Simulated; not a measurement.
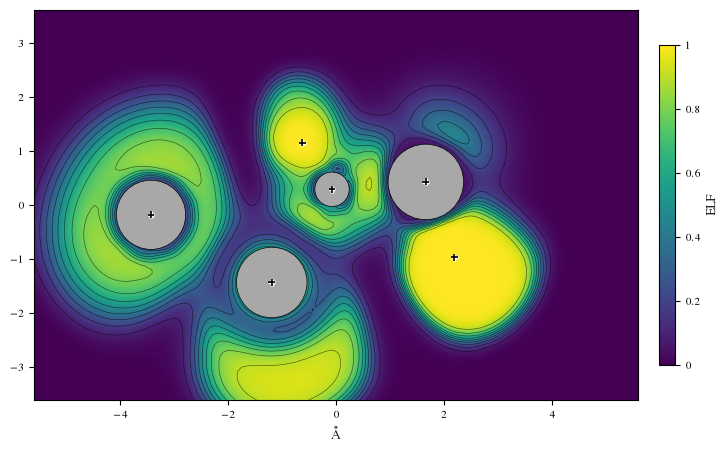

The ELF on a plane through atoms (crosses mark nuclei in the plane; grey discs cover the cores).

Method: isolated molecule in a Gaussian basis; Kohn-Sham density functional theory, functional PBE0.

Candidates:
A. BrH₄NSiSn
B. C₂H₇P (charge +1, doublet)
C. CH₃BClLi

### Which candidate gave the map?

Candidate A: BrH₄NSiSn on the plane of atoms N2, Si3 and H7, which holds Br, N, Si, Sn and H. Si–N (1.74 Å): the ELF peaks at about 0.90 between the atoms; a shared but strongly polarised pair. Sn–N (2.06 Å): the ELF peaks at about 0.85 in the valence shell of N, 0.6 Å from its nucleus, and drops to about 0.15 between the two atoms.

Time and hardware: 3 timed runs behind this (inputs of 7 to 10 atoms) took 3.6 to 16 s of wall time each, on 2 threads of Arm Neoverse V1. The hosts were shared, so the times are rough. The program was a development build.
